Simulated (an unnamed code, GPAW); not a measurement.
# Geometry or basis: what sets the conductance of a Na chain with one Cu atom in line, part 4 of 4

How well does a Na chain with one Cu atom in line conduct once its atoms have relaxed, and how much do cheaper levels lose?

GPAW 26.7.0 and the unnamed code; unnamed-code plane waves; relaxation of the junction with the lead ends held; PAW set soft_1 (the session's first sound run).

So far, transmission at the Fermi level (one spin): step 3 (plane-wave reference (PBE)) 0.489; step 5 (GPAW, szp: basis = "szp(dzp)", PBE, GPAW) 0.519; step 6 (GPAW, sz: basis = "sz(dzp)", PBE, GPAW) 0.516; step 7 (LDA in the dzp basis: xc = "LDA") 0.534; step 8 (without the relaxation: geometry = "as built", PBE, GPAW) 0.569. Also open channels of the lead at the Fermi level (one spin): 1 in steps 3, 4, 5 and 8.

**11. Broadening 1e-06: eta = 1e-06**

The broadening keeps the Green's functions finite; too large a value absorbs electrons where channels are open and leaks them where none are.

This step: GPAW LCAO, PAW setups; Landauer transmission from Green's functions with principal layers (ASE), zero bias (GPAW 26.7.0).

Contents of run.py:

```python
import json
import numpy as np
from ase import Atoms
from ase.transport.calculators import TransportCalculator
from gpaw import GPAW, FermiDirac
from gpaw.lcao.tools import get_lcao_hamiltonian
from scipy.linalg import eigh

# The junction with lead layers at both ends, along the third cell vector
device = Atoms(
    ['Na', 'Na', 'Na', 'Na', 'Na', 'Na', 'Na', 'Cu', 'Na', 'Na', 'Na', 'Na', 'Na', 'Na', 'Na'],
    positions=[
        [4.50000, 4.50000, 1.65000],
        [4.50000, 4.50000, 4.95000],
        [4.50000, 4.50000, 8.25000],
        [4.50000, 4.50000, 11.55000],
        [4.50000, 4.50000, 14.85000],
        [4.16636, 4.13095, 18.24169],
        [4.55814, 4.46265, 21.69143],
        [3.31483, 4.80497, 24.11725],
        [4.54487, 4.53051, 26.55513],
        [4.41336, 4.46846, 30.04514],
        [4.50000, 4.50000, 33.47540],
        [4.50000, 4.50000, 36.77540],
        [4.50000, 4.50000, 40.07540],
        [4.50000, 4.50000, 43.37540],
        [4.50000, 4.50000, 46.67540]],
    cell=[[9.0, 0.0, 0.0], [0.0, 9.0, 0.0], [0.0, 0.0, 48.3254]],
    pbc=True)

# One principal layer of the lead: the first 4 atoms of the device
lead = Atoms(
    ['Na', 'Na', 'Na', 'Na'],
    positions=[
        [4.50000, 4.50000, 1.65000],
        [4.50000, 4.50000, 4.95000],
        [4.50000, 4.50000, 8.25000],
        [4.50000, 4.50000, 11.55000]],
    cell=[[9.0, 0.0, 0.0], [0.0, 9.0, 0.0], [0.0, 0.0, 13.2]],
    pbc=True)

settings = dict(mode='lcao', basis='dzp', xc='PBE', h=0.2,
                occupations=FermiDirac(0.1), maxiter=250,
                mixer=dict(beta=0.1, nmaxold=8, weight=100.0),
                convergence=dict(density=0.0001))
energies = np.arange(-2, 2 + 1e-9, 0.025)
eta = 1e-06
n1, n2 = 1, 1
# k and -k transmit alike, so half of the mesh across the current serves
mesh = [(i, j) for i in range(n1) for j in range(n2) if (i, j) <= (-i % n1, -j % n2)]
weights = np.array([1 if (i, j) == (-i % n1, -j % n2) else 2 for i, j in mesh]) / (n1 * n2)

# [... helper functions left out ...]
fermi_lead = ground_state(lead, (1, 1, 9), 'lead.txt')
fermi_device = ground_state(device, (1, 1, 2), 'device.txt')
# [... loop over the mesh left out, but for ...]
        # Shift the lead onto the potential of the device's first layer
        shift = ((H[:, 0, 0] - H0[:, 0, 0]) / S0[0, 0]).real.mean()
# [...]
kT = 8.617333e-5 * 300
bias = [0.1, 0.2, 0.5, 1.0, 1.5, 2.0]
# [... integrals and printing left out ...]
```

Launch:

```
$ OMP_NUM_THREADS=1 OPENBLAS_NUM_THREADS=1 python run.py
```

The log of the run:

```text
basis functions: device 253, principal layer 68
Fermi level: lead -2.4844 eV, device -2.4660 eV; lead shifted by -0.0004 eV
largest coupling past the next layer 4.16e-12 eV, largest misfit of the first layer 0.050 eV
  E-E_F (eV)   T (one spin)  channels
    -2.000    6.3152e-15    0.0000
    -1.975    6.2410e-15    0.0000
    -1.950    6.1548e-15    0.0000
    -1.925    6.0523e-15    0.0000
    -1.900    5.9264e-15    0.0000
    -1.875    5.7656e-15    0.0000
    -1.850    5.5489e-15    0.0000
    -1.825    5.2346e-15    0.0000
    -1.800    4.7257e-15    0.0000
    -1.775    3.7423e-15    0.0000
    -1.750    1.3980e-15    0.0000
    -1.725    3.5595e-14    0.0000
    -1.700    1.1588e-14    0.0000
    -1.675    9.2117e-15    0.0000
    -1.650    8.3242e-15    0.0000
    -1.625    7.8523e-15    0.0000
[...]
1.825    9.5396e-01    3.0000
     1.850    1.2460e+00    3.0000
     1.875    1.5501e+00    3.0000
     1.900    1.8452e+00    3.0000
     1.925    2.1027e+00    3.0000
     1.950    2.3023e+00    3.0000
     1.975    2.4391e+00    3.0000
     2.000    2.5185e+00    3.0000
conductance at 300 K: 0.52291 G0 a cell; thermopower 0.6243 uV/K
current from the zero-bias T(E) at 0.1 V: 4.0462 uA
current from the zero-bias T(E) at 0.2 V: 8.0607 uA
current from the zero-bias T(E) at 0.5 V: 19.627 uA
current from the zero-bias T(E) at 1.0 V: 36.104 uA
current from the zero-bias T(E) at 1.5 V: 48.394 uA
current from the zero-bias T(E) at 2.0 V: 58.583 uA
```

This step gave:

* conductance: 0.5229 G₀
* largest misfit of the first principal layer: 0.05018 eV
* shift that aligns the lead: -4.18e-4 eV
* transmission at the Fermi level (one spin): 0.5248

One spin. Table of transmission, zone mean by energy, zero at the Fermi level:

| energy (eV) | transmission, zone mean |
| --- | --- |
| -2.0000 | 0 |
| -1.7500 | 0 |
| -1.5000 | 0 |
| -1.2500 | 0 |
| -1.0000 | 0 |
| -0.7500 | 0.0452 |
| -0.5000 | 0.251 |
| -0.2500 | 0.465 |
| 0.0000 | 0.525 |
| 0.2500 | 0.489 |
| 0.5000 | 0.487 |
| 0.7500 | 0.510 |
| 1.0000 | 0.492 |
| 1.2500 | 0.397 |
| 1.5000 | 0.191 |
| 1.7500 | 0.0639 |
| 2.0000 | 2.52 |

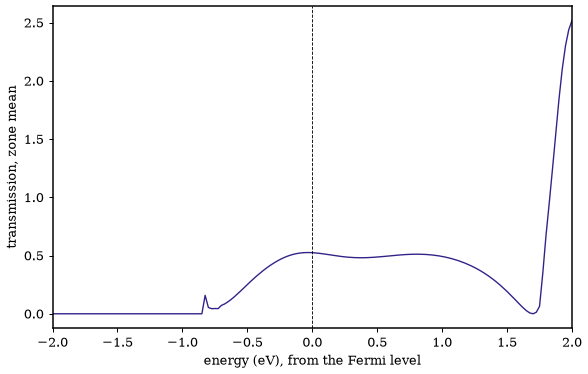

Transmission, zone mean against energy.

Crossings of the lead's bands, unfolded to its shortest repeat. Table of open channels, zone mean by energy, zero at the Fermi level:

| energy (eV) | open channels, zone mean |
| --- | --- |
| -1.000 | 0 |
| -0.500 | 1 |
| 0.000 | 1 |
| 0.500 | 1 |
| 1.000 | 1 |
| 1.500 | 1 |
| 2.000 | 3 |

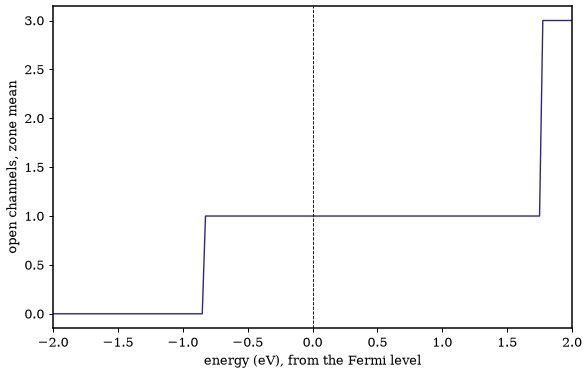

Open channels, zone mean, plotted against energy.

Not self-consistent under bias; the bias window is split evenly. Current through one cell, from the zero-bias transmission against bias:

| bias (V) | current through one cell, from the zero-bias transmission (μA) |
| --- | --- |
| 0.100 | 4.05 |
| 0.200 | 8.06 |
| 0.500 | 19.6 |
| 1.000 | 36.1 |
| 1.500 | 48.4 |
| 2.000 | 58.6 |

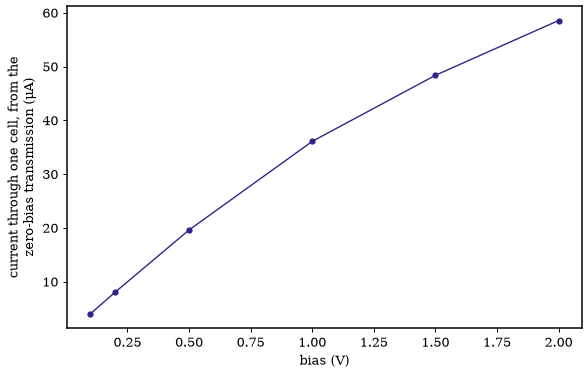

Current through one cell, from the zero-bias transmission, plotted against bias.

The transmission of the three most open eigenchannels by energy, zero at the Fermi level:

| energy (eV) | channel 1 | channel 2 | channel 3 |
| --- | --- | --- | --- |
| -1.0000 | 0 | 0 | 0 |
| -0.7500 | 0.0452 | 0 | 0 |
| -0.5000 | 0.251 | 0 | 0 |
| -0.2500 | 0.465 | 0 | 0 |
| 0.0000 | 0.525 | 0 | 0 |
| 0.2500 | 0.489 | 0 | 0 |
| 0.5000 | 0.487 | 0 | 0 |
| 0.7500 | 0.510 | 0 | 0 |
| 1.0000 | 0.492 | 0 | 0 |
| 1.2500 | 0.397 | 0 | 0 |
| 1.5000 | 0.191 | 0 | 0 |
| 1.7500 | 0.0639 | 0 | 0 |
| 2.0000 | 0.985 | 0.888 | 0.646 |

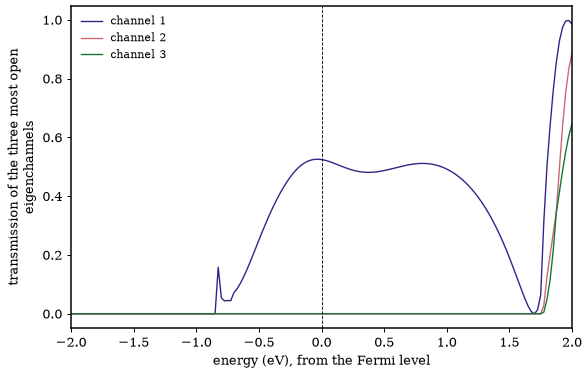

Transmission of the three most open eigenchannels, plotted against energy.

The conductance, 0.523 G₀, lies 0.3 % above that of the dzp run.

**12. Summary of results**

| Property | Result |
| --- | --- |
| conductance | 0.522 G₀ |
| transmission at the Fermi level, mean of the spins | 0.523 |
| thermopower | about 0 (under 1.5 μV/K) |
| open channels of the lead there | 1 |

**Reading.** In the dzp basis the junction conducts 0.522 G₀ at 300 K, with T = 0.523 a spin at the Fermi level; the sz basis reaches that conductance within 10 %. Relaxation moved atoms by up to 1.2 Å and took the conductance from 0.567 to 0.522 G₀, as a ratio a larger change than the step from dzp to the minimal basis. Plane waves (PBE) give T = 0.489 there. The scatterer reflects about 48 % of the incoming channels at the Fermi level. At the Fermi level one eigenchannel carries the current (0.52). Measured against the first run (pw-pbe), the nearest curve is that of szp (r.m.s. 0.062) and the farthest that of asbuilt (0.33). Wall time: 71 s (pw-pbe), on a shared host; the plane-wave run used 4 threads. The leads kept an estimated spacing and the cell its length, so the junction may be under some tension or compression. The run had no spin polarisation, so a magnetic state, which chains and small molecules with open shells often have, wasn't tested. An evenly spaced straight chain is an idealisation: free chains tend to dimerise, zigzag or, where a band edge lies near the Fermi level, turn magnetic. The currents use the zero-bias T(E) throughout, which holds only while the bias is small against the distance to the nearest feature.

[Logs are printed without paths, hosts, clocks, repeated set-up lines and the standing remarks that a program may print on its own settings, such as how far it seeks lower states.]

[Hosts, paths, dates, database ids (printed as entryN), source tags and the programs' standing remarks are cut or masked in the printed files.]
